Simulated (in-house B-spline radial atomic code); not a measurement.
**Tl³⁺: excited configurations**

Aim: the energies of several excited configurations of Tl³⁺ above a reference configuration, each from its own self-consistent run.

Method: scalar-relativistic (spin-free one-electron X2C) B97-1, spin-polarised, spherical density, exact exchange averaged over the configuration, Fermi nucleus, basis-set limit. Code: in-house B-spline radial atomic code version 1.

## Step 1: The system

* element: thallium (Z = 81)
* charge: +3
* electrons: 78
* configuration: [Xe] 4f14 5d10
* Hamiltonian: scalar-relativistic (X2C)
* nucleus: Fermi, rms radius 5.476 fm

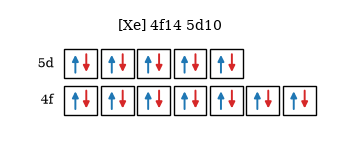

Outer shells as boxes.

Where spins are not typed, each open shell is filled with up spins first.

## Step 2: Reference run

The run's settings:

```ini
Z = 81
electrons = 78.0
configuration = [Xe] 4f14 5d10
hamiltonian = x2c
method = b97_1
spin_polarised = True
nucleus = fermi
rms_radius = 5.4759
mass_number = 205
atomic_mass = 204.974427318
speed_of_light = 137.035999084
exact_exchange = averaged over the configuration
```

On the command line:

```
> python run_scf.py task.json out
```

The settings of every run stand in task.json; they run in order.

Results of the run (chosen fields of its result record, rounded):

```text
{
  "status": "converged",
  "scf [iteration, energy, orbital gradient]": [
    [1, -20246.0920251, 0.777],
    [2, -20247.4069758, 0.0716],
    [3, -20247.5570896, 0.0215],
    [4, -20247.5689827, 0.00905],
    [5, -20247.5698369, 0.00263],
    [6, -20247.5700206, 0.000843],
    [7, -20247.5700319, 2.66e-05],
    [8, -20247.570032, 4.5e-06],
    [9, -20247.570032, 1.18e-06],
    [10, -20247.570032, 1.72e-08]
  ],
  "energy [hartree]": {"total": -20247.570032, "kinetic": 23468.0935035, "nuclear": -51104.4382352, "coulomb": 7774.50941937, "exact_exchange": -79.8016335566, "xc": -305.933086101},
  "orbitals [hartree, bohr; up spins, the down spins are equal]": [
    ["name", "occ", "eps", "<r>", "<r^2>", "<1/r>", "r_max"],
    ["1s up", 1.0, -3140.3981, 0.015459, 0.00033855, 111.09, 0.0090295],
    ["2s up", 1.0, -561.19566, 0.067866, 0.0055198, 26.163, 0.057951],
    ["2p up", 3.0, -485.23279, 0.061689, 0.0046717, 20.955, 0.047636],
    ["3s up", 1.0, -135.35159, 0.17698, 0.035974, 9.3701, 0.16408],
    ["3p up", 3.0, -113.2944, 0.17834, 0.037, 8.0016, 0.16343],
    ["3d up", 5.0, -89.330864, 0.16241, 0.030887, 7.3824, 0.13331],
    ["4s up", 1.0, -31.324683, 0.3917, 0.17334, 3.9093, 0.36954],
    ["4p up", 3.0, -24.023876, 0.41645, 0.19727, 3.3966, 0.38858],
    ["4d up", 5.0, -15.157311, 0.4398, 0.22343, 3.016, 0.39607],
    ["5s up", 1.0, -6.0507874, 0.88106, 0.87039, 1.5824, 0.81077],
    ["5p up", 3.0, -4.0277752, 1.0059, 1.1417, 1.3295, 0.90446],
    ["4f up", 7.0, -5.4606929, 0.46737, 0.26243, 2.6056, 0.35803],
    ["5d up", 5.0, -1.6901202, 1.3374, 2.068, 0.97615, 1.1111]
  ],
  "sum_r [bohr^k]": {"-1": 656.5473, "1": 38.97935, "2": 37.35187}
}
```

Run time: 0.78 s. Hardware: 1 thread, shared host.

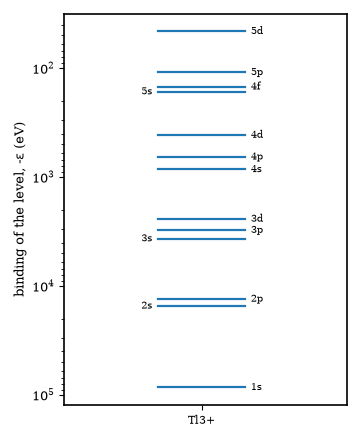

Orbital energies of this run on a logarithmic scale (up spins).

## Step 3: [Kr] 4d9 4f14 5s2 5p6 5d10 6p1

Changes to the settings of step 2:

```diff
@@ -2,3 +2,3 @@
 electrons = 78.0
-configuration = [Xe] 4f14 5d10
+configuration = [Kr] 4d9 4f14 5s2 5p6 5d10 6p1
 hamiltonian = x2c
```

Main fields:

```text
{
  "status": "converged",
  "scf [iteration, energy, orbital gradient]": [
    [1, -20231.0779041, 0.775],
    [2, -20232.5478329, 0.155],
    [3, -20233.1683283, 0.0271],
    [4, -20233.1895184, 0.00932],
    [5, -20233.1911488, 0.00355],
    [6, -20233.1914943, 0.000786],
    [7, -20233.1915067, 0.000254],
    [8, -20233.1915086, 2.06e-05],
    [9, -20233.1915086, 1.37e-06],
    [10, -20233.1915086, 1.11e-07]
  ],
  "energy [hartree]": {"total": -20233.1915086, "kinetic": 23454.376539, "nuclear": -51021.2381145, "coulomb": 7717.52036043, "exact_exchange": -79.0913167497, "xc": -304.758976761},
  "orbitals [hartree, bohr; first row names the columns]": [
    ["name", "occ", "eps", "<r>"],
    ["1s up", 1.0, -3141.4448, 0.015459],
    ["1s down", 1.0, -3141.443, 0.015459],
    ["2s up", 1.0, -562.26099, 0.067863],
    ["2s down", 1.0, -562.22231, 0.067862],
    ["2p up", 3.0, -486.30098, 0.061686],
    ["2p down", 3.0, -486.26569, 0.061684],
    ["3s up", 1.0, -136.28626, 0.17694],
    ["3s down", 1.0, -136.26508, 0.17693],
    ["3p up", 3.0, -114.23041, 0.17829],
    ["3p down", 3.0, -114.20681, 0.17828],
    ["3d up", 5.0, -90.289799, 0.16234],
    ["3d down", 5.0, -90.251911, 0.16238],
    ["4s up", 1.0, -32.155572, 0.39073],
    ["4s down", 1.0, -32.06617, 0.39077],
    ["4p up", 3.0, -24.831231, 0.41494],
    ["4p down", 3.0, -24.734046, 0.41508],
    ["4d up", 5.0, -15.942668, 0.437],
    ["4d down", 4.0, -15.873551, 0.43778],
    ["4f up", 7.0, -6.2148596, 0.45918],
    ["4f down", 7.0, -6.146851, 0.45986],
    ["5s up", 1.0, -6.4665085, 0.86776],
    ["5s down", 1.0, -6.4475035, 0.86892],
    ["5p up", 3.0, -4.3838393, 0.98459],
    ["5p down", 3.0, -4.3695793, 0.98564],
    ["5d up", 5.0, -1.9445606, 1.2762],
    ["5d down", 5.0, -1.9326721, 1.2756],
    ["6p up", 1.0, -1.013315, 2.5797]
  ],
  "sum_r [bohr^k]": {"-1": 655.523, "1": 40.211, "2": 42.12122},
  "energy_minus_base [hartree]": 14.3785234
}
```

Wall time 0.72 s (1 thread, shared host).

energy_minus_base is the energy less that of the reference run.

## Step 4: [Xe] 4f14 5d9 6p1

Changes to the settings of step 3:

```diff
@@ -2,3 +2,3 @@
 electrons = 78.0
-configuration = [Kr] 4d9 4f14 5s2 5p6 5d10 6p1
+configuration = [Xe] 4f14 5d9 6p1
 hamiltonian = x2c
```

Main fields:

```text
{
  "status": "converged",
  "scf [iteration, energy, orbital gradient]": [
    [1, -20245.1169237, 0.777],
    [2, -20246.6078511, 0.0843],
    [3, -20246.781012, 0.0236],
    [4, -20246.796423, 0.00906],
    [5, -20246.7976637, 0.00285],
    [6, -20246.7979112, 0.000684],
    [7, -20246.7979224, 8.56e-05],
    [8, -20246.7979225, 2.68e-05],
    [9, -20246.7979226, 1.8e-06],
    [10, -20246.7979226, 1.62e-07]
  ],
  "energy [hartree]": {"total": -20246.7979226, "kinetic": 23467.5454018, "nuclear": -51085.9225326, "coulomb": 7756.81883191, "exact_exchange": -79.6127323512, "xc": -305.626891321},
  "orbitals [hartree, bohr; first row names the columns]": [
    ["name", "occ", "eps", "<r>"],
    ["1s up", 1.0, -3140.63, 0.015459],
    ["1s down", 1.0, -3140.6291, 0.015459],
    ["2s up", 1.0, -561.43654, 0.067866],
    ["2s down", 1.0, -561.43182, 0.067866],
    ["2p up", 3.0, -485.47336, 0.06169],
    ["2p down", 3.0, -485.46872, 0.061689],
    ["3s up", 1.0, -135.58867, 0.17698],
    ["3s down", 1.0, -135.5861, 0.17698],
    ["3p up", 3.0, -113.53168, 0.17834],
    ["3p down", 3.0, -113.52871, 0.17834],
    ["3d up", 5.0, -89.569393, 0.16241],
    ["3d down", 5.0, -89.565147, 0.16241],
    ["4s up", 1.0, -31.56077, 0.39168],
    ["4s down", 1.0, -31.555252, 0.39169],
    ["4p up", 3.0, -24.25979, 0.41643],
    ["4p down", 3.0, -24.254222, 0.41643],
    ["4d up", 5.0, -15.393268, 0.43979],
    ["4d down", 5.0, -15.386507, 0.43982],
    ["5s up", 1.0, -6.2859093, 0.879],
    ["5s down", 1.0, -6.2526974, 0.87802],
    ["5p up", 3.0, -4.2535629, 1.0005],
    ["5p down", 3.0, -4.2121994, 0.99917],
    ["4f up", 7.0, -5.6961427, 0.46729],
    ["4f down", 7.0, -5.6893083, 0.46688],
    ["5d up", 5.0, -1.8827541, 1.3077],
    ["5d down", 4.0, -1.8477169, 1.3086],
    ["6p up", 1.0, -1.0054557, 2.6026]
  ],
  "sum_r [bohr^k]": {"-1": 656.3189, "1": 39.93574, "2": 41.87585},
  "energy_minus_base [hartree]": 0.772109388
}
```

Wall time 0.8 s (1 thread, shared host).

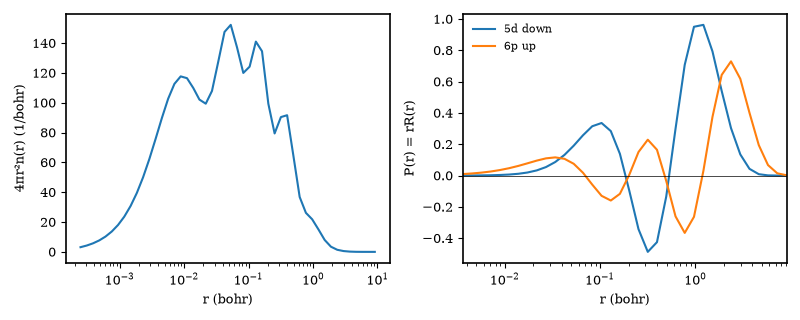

Radial density (left) and the radial functions of 5d down, 6p up (right).

Clear maxima of the radial density (full grid of the record): 0.0089, 0.053, 0.13, 0.40 bohr.

## Step 5: [Kr] 4d10 4f14 5s2 5p5 5d10 6d1

Changes to the settings of step 4:

```diff
@@ -2,3 +2,3 @@
 electrons = 78.0
-configuration = [Xe] 4f14 5d9 6p1
+configuration = [Kr] 4d10 4f14 5s2 5p5 5d10 6d1
 hamiltonian = x2c
```

Main fields:

```text
{
  "status": "converged",
  "scf [iteration, energy, orbital gradient]": [
    [1, -20242.0469326, 0.777],
    [2, -20243.7496932, 0.107],
    [3, -20243.9888972, 0.0277],
    [4, -20244.0096683, 0.00907],
    [5, -20244.0116753, 0.00338],
    [6, -20244.0120106, 0.000673],
    [7, -20244.0120221, 0.000156],
    [8, -20244.0120227, 4.72e-05],
    [9, -20244.0120228, 9.7e-06],
    [10, -20244.0120228, 4.34e-07]
  ],
  "energy [hartree]": {"total": -20244.0120228, "kinetic": 23463.9400635, "nuclear": -51064.517602, "coulomb": 7741.46961942, "exact_exchange": -79.4958055286, "xc": -305.40829828},
  "orbitals [hartree, bohr; first row names the columns]": [
    ["name", "occ", "eps", "<r>"],
    ["1s up", 1.0, -3140.8886, 0.015459],
    ["1s down", 1.0, -3140.8815, 0.015459],
    ["2s up", 1.0, -561.65486, 0.067866],
    ["2s down", 1.0, -561.65004, 0.067865],
    ["2p up", 3.0, -485.69534, 0.061688],
    ["2p down", 3.0, -485.68782, 0.061689],
    ["3s up", 1.0, -135.80077, 0.17698],
    ["3s down", 1.0, -135.79503, 0.17698],
    ["3p up", 3.0, -113.74418, 0.17834],
    ["3p down", 3.0, -113.73699, 0.17834],
    ["3d up", 5.0, -89.78015, 0.16241],
    ["3d down", 5.0, -89.774528, 0.16241],
    ["4s up", 1.0, -31.771305, 0.39167],
    ["4s down", 1.0, -31.760354, 0.39168],
    ["4p up", 3.0, -24.470073, 0.41641],
    ["4p down", 3.0, -24.457907, 0.41646],
    ["4d up", 5.0, -15.602933, 0.4397],
    ["4d down", 5.0, -15.59203, 0.43949],
    ["4f up", 7.0, -5.9036081, 0.46679],
    ["4f down", 7.0, -5.8910782, 0.4661],
    ["5s up", 1.0, -6.4676989, 0.87623],
    ["5s down", 1.0, -6.3890024, 0.87642],
    ["5p up", 3.0, -4.421641, 0.9946],
    ["5p down", 2.0, -4.3688513, 0.99673],
    ["5d up", 5.0, -2.0179647, 1.2825],
    ["5d down", 5.0, -1.9769978, 1.2944],
    ["6d up", 1.0, -0.62916108, 3.7197]
  ],
  "sum_r [bohr^k]": {"-1": 656.0553, "1": 41.12738, "2": 49.80636},
  "energy_minus_base [hartree]": 3.55800912
}
```

Wall time 0.72 s (1 thread, shared host).

## Step 6: Configuration [Xe] 4f13 5d10 6d1

Changes to the settings of step 5:

```diff
@@ -2,3 +2,3 @@
 electrons = 78.0
-configuration = [Kr] 4d10 4f14 5s2 5p5 5d10 6d1
+configuration = [Xe] 4f13 5d10 6d1
 hamiltonian = x2c
```

Main fields:

```text
{
  "status": "converged",
  "scf [iteration, energy, orbital gradient]": [
    [1, -20240.3488007, 0.777],
    [2, -20241.8990918, 0.142],
    [3, -20242.4495405, 0.0276],
    [4, -20242.4709121, 0.00974],
    [5, -20242.4730723, 0.00337],
    [6, -20242.4734134, 0.000651],
    [7, -20242.4734239, 0.00015],
    [8, -20242.4734246, 5.13e-05],
    [9, -20242.4734247, 7.32e-06],
    [10, -20242.4734247, 3.49e-07]
  ],
  "energy [hartree]": {"total": -20242.4734247, "kinetic": 23464.2544447, "nuclear": -51036.871253, "coulomb": 7714.33855509, "exact_exchange": -79.2987890341, "xc": -304.89638251},
  "orbitals [hartree, bohr; first row names the columns]": [
    ["name", "occ", "eps", "<r>"],
    ["1s up", 1.0, -3141.2443, 0.015459],
    ["1s down", 1.0, -3141.2443, 0.015459],
    ["2s up", 1.0, -562.09619, 0.06787],
    ["2s down", 1.0, -562.09381, 0.06787],
    ["2p up", 3.0, -486.12642, 0.061694],
    ["2p down", 3.0, -486.12442, 0.061693],
    ["3s up", 1.0, -136.34736, 0.17699],
    ["3s down", 1.0, -136.31045, 0.17697],
    ["3p up", 3.0, -114.28915, 0.17836],
    ["3p down", 3.0, -114.2499, 0.17832],
    ["3d up", 5.0, -90.317246, 0.16244],
    ["3d down", 5.0, -90.282317, 0.1624],
    ["4s up", 1.0, -32.225326, 0.39075],
    ["4s down", 1.0, -32.163925, 0.39081],
    ["4p up", 3.0, -24.899315, 0.415],
    ["4p down", 3.0, -24.83802, 0.4151],
    ["4d up", 5.0, -16.010291, 0.43713],
    ["4d down", 5.0, -15.942963, 0.43737],
    ["5s up", 1.0, -6.5597735, 0.86835],
    ["5s down", 1.0, -6.5400459, 0.86941],
    ["5p up", 3.0, -4.4792743, 0.98467],
    ["5p down", 3.0, -4.4643889, 0.9862],
    ["4f up", 7.0, -6.3039166, 0.45909],
    ["4f down", 6.0, -6.2485588, 0.45981],
    ["5d up", 5.0, -2.036772, 1.2675],
    ["5d down", 5.0, -2.0286733, 1.2713],
    ["6d up", 1.0, -0.63124874, 3.7056]
  ],
  "sum_r [bohr^k]": {"-1": 655.7149, "1": 41.25214, "2": 49.67894},
  "energy_minus_base [hartree]": 5.09660723
}
```

Wall time 0.75 s (1 thread, shared host).

## Step 7: Configuration [Kr] 4d10 4f14 5s2 5p5 5d10 6p1

Changes to the settings of step 6:

```diff
@@ -2,3 +2,3 @@
 electrons = 78.0
-configuration = [Xe] 4f13 5d10 6d1
+configuration = [Kr] 4d10 4f14 5s2 5p5 5d10 6p1
 hamiltonian = x2c
```

Main fields:

```text
{
  "status": "converged",
  "scf [iteration, energy, orbital gradient]": [
    [1, -20242.4824346, 0.777],
    [2, -20244.1455909, 0.113],
    [3, -20244.4143009, 0.0267],
    [4, -20244.4352106, 0.00908],
    [5, -20244.4367674, 0.00348],
    [6, -20244.4371161, 0.000755],
    [7, -20244.4371286, 0.000193],
    [8, -20244.4371295, 2.64e-05],
    [9, -20244.4371295, 1.56e-06],
    [10, -20244.4371295, 1.53e-07]
  ],
  "energy [hartree]": {"total": -20244.4371295, "kinetic": 23464.464208, "nuclear": -51073.0159353, "coulomb": 7749.09862452, "exact_exchange": -79.4976870433, "xc": -305.486339579},
  "orbitals [hartree, bohr; first row names the columns]": [
    ["name", "occ", "eps", "<r>"],
    ["1s up", 1.0, -3140.7853, 0.015459],
    ["1s down", 1.0, -3140.7774, 0.015459],
    ["2s up", 1.0, -561.55564, 0.067866],
    ["2s down", 1.0, -561.55094, 0.067866],
    ["2p up", 3.0, -485.59607, 0.061689],
    ["2p down", 3.0, -485.58825, 0.061689],
    ["3s up", 1.0, -135.70228, 0.17698],
    ["3s down", 1.0, -135.69613, 0.17698],
    ["3p up", 3.0, -113.64577, 0.17834],
    ["3p down", 3.0, -113.63803, 0.17834],
    ["3d up", 5.0, -89.681618, 0.16241],
    ["3d down", 5.0, -89.675895, 0.16241],
    ["4s up", 1.0, -31.673027, 0.39167],
    ["4s down", 1.0, -31.661463, 0.39168],
    ["4p up", 3.0, -24.371938, 0.41641],
    ["4p down", 3.0, -24.359008, 0.41646],
    ["4d up", 5.0, -15.504494, 0.43972],
    ["4d down", 5.0, -15.493211, 0.4395],
    ["4f up", 7.0, -5.8053563, 0.46681],
    ["4f down", 7.0, -5.7923551, 0.46611],
    ["5s up", 1.0, -6.3706744, 0.87611],
    ["5s down", 1.0, -6.290819, 0.8764],
    ["5p up", 3.0, -4.3242889, 0.99513],
    ["5p down", 2.0, -4.2705707, 0.99684],
    ["5d up", 5.0, -1.9257929, 1.2922],
    ["5d down", 5.0, -1.8809964, 1.3005],
    ["6p up", 1.0, -1.0106331, 2.5889]
  ],
  "sum_r [bohr^k]": {"-1": 656.1602, "1": 40.0774, "2": 42.2013},
  "energy_minus_base [hartree]": 3.13290248
}
```

It took 0.71 s on 1 thread, shared host.

## Step 8: [Xe] 4f13 5d10 6s1

Changes to the settings of step 7:

```diff
@@ -2,3 +2,3 @@
 electrons = 78.0
-configuration = [Kr] 4d10 4f14 5s2 5p5 5d10 6p1
+configuration = [Xe] 4f13 5d10 6s1
 hamiltonian = x2c
```

Main fields:

```text
{
  "status": "converged",
  "scf [iteration, energy, orbital gradient]": [
    [1, -20241.2412282, 0.778],
    [2, -20242.6950162, 0.151],
    [3, -20243.2869647, 0.0264],
    [4, -20243.3068876, 0.00972],
    [5, -20243.3084082, 0.00349],
    [6, -20243.3087356, 0.000713],
    [7, -20243.3087469, 0.0002],
    [8, -20243.3087481, 1.58e-05],
    [9, -20243.3087481, 1.13e-06],
    [10, -20243.3087481, 6.46e-08]
  ],
  "energy [hartree]": {"total": -20243.3087481, "kinetic": 23465.5568058, "nuclear": -51051.3552913, "coulomb": 7726.89485421, "exact_exchange": -79.3528153646, "xc": -305.052301467},
  "orbitals [hartree, bohr; first row names the columns]": [
    ["name", "occ", "eps", "<r>"],
    ["1s up", 1.0, -3141.0766, 0.015459],
    ["1s down", 1.0, -3141.0744, 0.015459],
    ["2s up", 1.0, -561.93469, 0.06787],
    ["2s down", 1.0, -561.93152, 0.06787],
    ["2p up", 3.0, -485.96426, 0.061694],
    ["2p down", 3.0, -485.96201, 0.061694],
    ["3s up", 1.0, -136.1862, 0.17699],
    ["3s down", 1.0, -136.1479, 0.17697],
    ["3p up", 3.0, -114.12729, 0.17836],
    ["3p down", 3.0, -114.08737, 0.17832],
    ["3d up", 5.0, -90.155369, 0.16244],
    ["3d down", 5.0, -90.120226, 0.1624],
    ["4s up", 1.0, -32.064667, 0.39074],
    ["4s down", 1.0, -32.001142, 0.39081],
    ["4p up", 3.0, -24.737689, 0.41502],
    ["4p down", 3.0, -24.675244, 0.4151],
    ["4d up", 5.0, -15.848509, 0.43716],
    ["4d down", 5.0, -15.780292, 0.43738],
    ["5s up", 1.0, -6.4019083, 0.86811],
    ["5s down", 1.0, -6.3785269, 0.86941],
    ["5p up", 3.0, -4.3198167, 0.98681],
    ["5p down", 3.0, -4.3028185, 0.98657],
    ["4f up", 7.0, -6.1423188, 0.45912],
    ["4f down", 6.0, -6.0860401, 0.45983],
    ["5d up", 5.0, -1.8899926, 1.2833],
    ["5d down", 5.0, -1.8720471, 1.2817],
    ["6s up", 1.0, -1.3966028, 2.1163]
  ],
  "sum_r [bohr^k]": {"-1": 655.8966, "1": 39.80127, "2": 39.88186},
  "energy_minus_base [hartree]": 4.26128384
}
```

It took 0.65 s on 1 thread, shared host.

## Step 9: All configurations in order

| net move | configuration | 2|M_S|+1 | energy above the reference (eV) | largest <r> (bohr) |
| --- | --- | --- | --- | --- |
| 5d → 6p | [Xe] 4f14 5d9 6p1 | 3 | 21.010 | 2.60 |
| 5p → 6p | [Kr] 4d10 4f14 5s2 5p5 5d10 6p1 | 3 | 85.251 | 2.59 |
| 5p → 6d | [Kr] 4d10 4f14 5s2 5p5 5d10 6d1 | 3 | 96.818 | 3.72 |
| 4f → 6s | [Xe] 4f13 5d10 6s1 | 3 | 115.96 | 2.12 |
| 4f → 6d | [Xe] 4f13 5d10 6d1 | 3 | 138.69 | 3.71 |
| 4d → 6p | [Kr] 4d9 4f14 5s2 5p6 5d10 6p1 | 3 | 391.26 | 2.58 |

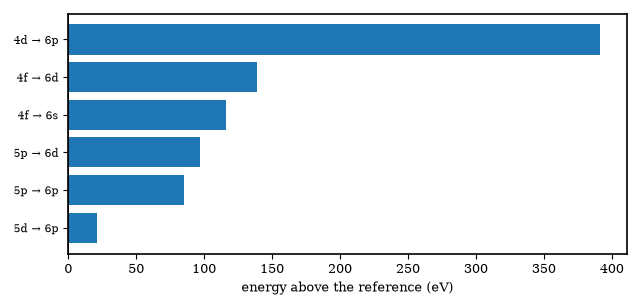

The configurations in order of energy, labelled by the net move of electrons.

The lowest of them is 5d → 6p at 21.010 eV and the highest 4d → 6p at 391.26 eV. 5 of them lie more than 60 % above minus the reference's highest level (45.991 eV), in the range where a state can decay by emitting an electron. The reference has 2|M_S|+1 = 1; 6 of the configurations differ from it in spin. These are spherical averages at the typed spins, not spectroscopic levels.
